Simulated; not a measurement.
## CH6BNOSi: one change and its effect

System: CH6BNOSi, SMILES N=C([SiH3])BO.
Method of the first run: RKS wB97M-V/def2-SVP.

The geometry comes from this level: PBE0-D4/def2-TZVP. Text and figures count atoms from 1; the logs count them from 0 in places.

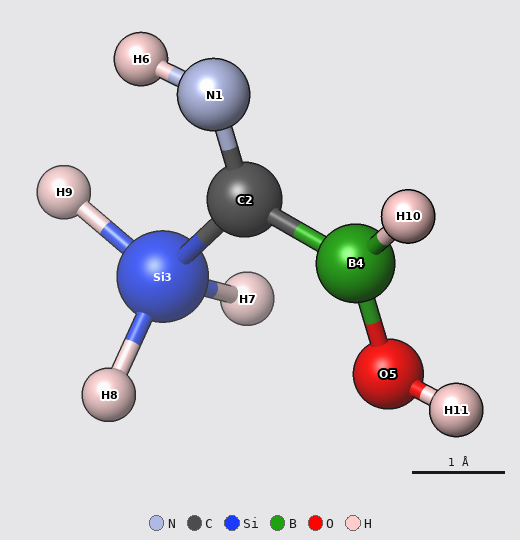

The structure (ball-and-stick view, seen at a tilt; atoms are numbered from 1 in the order of the input).

**The input, the first run**
```yaml
crystal:
  periodic: [false, false, false]
  atoms:
    - {symbol: N, position_ang: [-0.669096, 1.720219, 0.573664]}
    - {symbol: C, position_ang: [-0.226306, 0.601054, 0.132427]}
    - {symbol: Si, position_ang: [0.233224, -0.847347, 1.277561]}
    - {symbol: B, position_ang: [-0.076204, 0.474041, -1.431334]}
    - {symbol: O, position_ang: [0.388406, -0.707883, -1.896243]}
    - {symbol: H, position_ang: [-0.738763, 1.725279, 1.596722]}
    - {symbol: H, position_ang: [-0.594264, -2.046533, 0.983546]}
    - {symbol: H, position_ang: [1.667288, -1.210453, 1.133026]}
    - {symbol: H, position_ang: [-0.027192, -0.392276, 2.672416]}
    - {symbol: H, position_ang: [-0.358252, 1.375416, -2.169010]}
    - {symbol: H, position_ang: [0.466461, -0.748518, -2.852274]}
basis:
  gaussian: {orbitals: def2-SVP}
hamiltonian: {xc: {name: wB97M-V}}
output: {orbitals: {seedname: orbitals}}
```

Hardware: 4 threads of Oxide Virtual Turin-like, 27 GiB of memory available, shared host.

**Output (the first run)**
```
Functional definition: wB97M-V
  parameter omega = 0.3/bohr
  parameter cx = 0.15
  parameter cx01 = 1.007
  parameter cx10 = 0.259
  parameter css00 = 0.443
  parameter css04 = -1.437
  parameter css10 = -4.535
  parameter css20 = -3.390
  parameter css43 = 4.278
  parameter cos00 = 1.000
  parameter cos10 = 1.358
  parameter cos20 = 2.924
  parameter cos21 = -8.812
  parameter cos60 = -1.390
  parameter cos61 = 9.142
  parameter b = 6.0
  parameter c = 0.01
  gx(w, u) = 1 - cx + cx01*u + cx10*w
  gss(w, u) = css00 + css04*u^4 + css10*w + css20*w^2 + css43*w^4*u^3
  gos(w, u) = cos00 + cos10*w + (cos20 + cos21*u)*w^2 + (cos60 + cos61*u)*w^6
  exchange = spin_sum(e_x_unif_sr(omega)*gx(b97_w, b97_u_x)) + cx*exact_x_sr(omega) + exact_x_lr(omega)
  correlation = spin_sum(e_c_pw_mod_same_spin*gss(b97_w, b97_u_same))
      + integral(e_c_pw_mod_opposite_spin*gos(b97_w_opposite, b97_u_opposite)) + vv10(b, c)
1171 factors; their error is unknown
320 factors; integrals over basis functions are off by at most 1.4e-5 eV
mean field evaluation 1: about -13212.2486 eV, gradient 4.6e1 eV
mean field evaluation 2: about -13212.6962 eV, gradient 4.7e1 eV
mean field evaluation 4: about -13216.5933 eV, gradient 2.2e0 eV
mean field evaluation 8: about -13216.6090 eV, gradient 5.3e-2 eV
mean field evaluation 16: about -13216.6057 eV, gradient 4.8e-5 eV
mean field -13216.60574150 eV, -485.7013024631 hartree, gradient 4.8e-5 eV, S^2 0.000000; 0 other end points of the search recorded, 0 dependent functions left out
reference -13216.60578669 eV, -485.7013041237 hartree; 23, 23 occupied and 81, 81 virtual orbitals, 1171 factors
Total energy: -13216.60578669 eV, -485.7013041237 hartree
```

For the second run the input was changed thus:
```diff
-  gaussian: {orbitals: def2-SVP}
+  gaussian: {orbitals: "def2-QZVPP.json"}
```

Predict how the results change.

The total energy of the second run is 223.6 kcal/mol lower, which measures the change of settings and not a stability. The HOMO goes from −8.99 to −9.24 eV. The LUMO goes from 0.67 to 0.31 eV. The basis functions go from 104 to 478. On the same kind of shared host the second run took about 4.6 times as long.

**Output (the second run)**
```
Functional definition: wB97M-V
  parameter omega = 0.3/bohr
  parameter cx = 0.15
  parameter cx01 = 1.007
  parameter cx10 = 0.259
  parameter css00 = 0.443
  parameter css04 = -1.437
  parameter css10 = -4.535
  parameter css20 = -3.390
  parameter css43 = 4.278
  parameter cos00 = 1.000
  parameter cos10 = 1.358
  parameter cos20 = 2.924
  parameter cos21 = -8.812
  parameter cos60 = -1.390
  parameter cos61 = 9.142
  parameter b = 6.0
  parameter c = 0.01
  gx(w, u) = 1 - cx + cx01*u + cx10*w
  gss(w, u) = css00 + css04*u^4 + css10*w + css20*w^2 + css43*w^4*u^3
  gos(w, u) = cos00 + cos10*w + (cos20 + cos21*u)*w^2 + (cos60 + cos61*u)*w^6
  exchange = spin_sum(e_x_unif_sr(omega)*gx(b97_w, b97_u_x)) + cx*exact_x_sr(omega) + exact_x_lr(omega)
  correlation = spin_sum(e_c_pw_mod_same_spin*gss(b97_w, b97_u_same))
      + integral(e_c_pw_mod_opposite_spin*gos(b97_w_opposite, b97_u_opposite)) + vv10(b, c)
1458 factors; their error is unknown
401 factors; integrals over basis functions are off by at most 1.1e-5 eV
mean field evaluation 1: about -13220.2476 eV, gradient 5.7e1 eV
mean field evaluation 2: about -13220.6126 eV, gradient 5.8e1 eV
mean field evaluation 4: about -13226.2777 eV, gradient 3.0e0 eV
mean field evaluation 8: about -13226.3002 eV, gradient 6.3e-2 eV
mean field evaluation 16: about -13226.3007 eV, gradient 3.4e-5 eV
mean field -13226.30068548 eV, -486.0575850828 hartree, gradient 3.4e-5 eV, S^2 0.000000; 0 other end points of the search recorded, 0 dependent functions left out
reference -13226.30075544 eV, -486.0575876539 hartree; 23, 23 occupied and 455, 455 virtual orbitals, 1458 factors
Total energy: -13226.30075544 eV, -486.0575876539 hartree
```

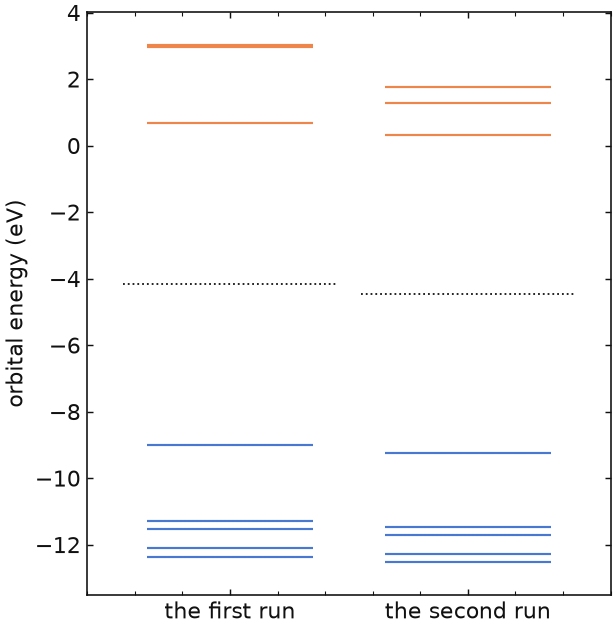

The five highest filled and three lowest empty orbital energies of the two runs; the dotted lines part filled from empty levels. The HOMO–LUMO gap is 9.67 eV in the first run and 9.55 eV in the second run.

**The two runs side by side**

| quantity | the first run | the second run |
| --- | --- | --- |
| outcome | converged | converged |
| total energy (hartree) | −485.701304 | −486.057588 |
| HOMO (eV) | −8.99 | −9.24 |
| LUMO (eV) | 0.67 | 0.31 |
| basis functions | 104 | 478 |
| wall time (shared host) | 3.8 s | 18 s |
